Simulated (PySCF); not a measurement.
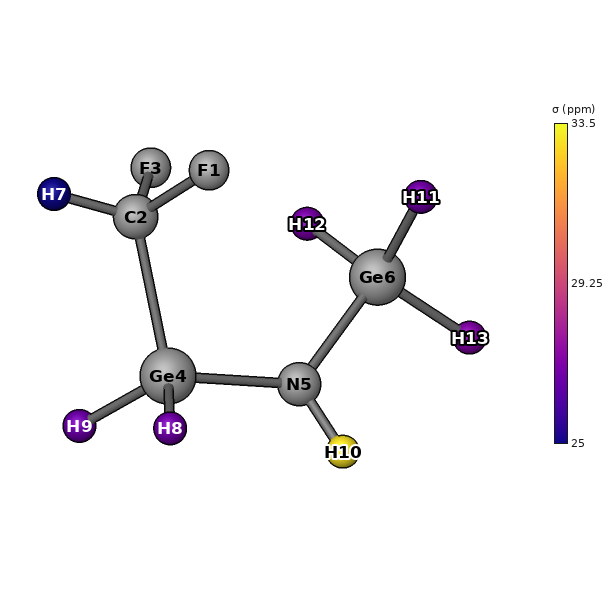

Atoms are coloured by their isotropic NMR shieldings (H only, the others grey). Geometry: an image of a reaction path computed with GFN2-xTB, not a minimum. Level of theory: GIAO PBE0/pcSseg-1 NMR shielding, non-relativistic, gas phase (PySCF 2.14.0).

Which H atom is the most shielded (lowest chemical shift)?

Answer. H10 (33.03 ppm).

Which H atom is the least shielded (highest chemical shift)?

Answer. H7 (25.01 ppm).

How wide is the range of H shifts?

Answer. 8.02 ppm.

Give the isotropic NMR shieldings of the H atoms atom by atom.

```json
{"atom": "H7", "σ (ppm)": "25.01"}
{"atom": "H8", "σ (ppm)": "26.83"}
{"atom": "H9", "σ (ppm)": "26.75"}
{"atom": "H10", "σ (ppm)": "33.03"}
{"atom": "H11", "σ (ppm)": "26.89"}
{"atom": "H12", "σ (ppm)": "27.03"}
{"atom": "H13", "σ (ppm)": "27.25"}
```

The PBE0/pcSseg-1 NMR shielding run behind this (13 atoms in its input) took 71 s (wall time) on one thread (processor not recorded).
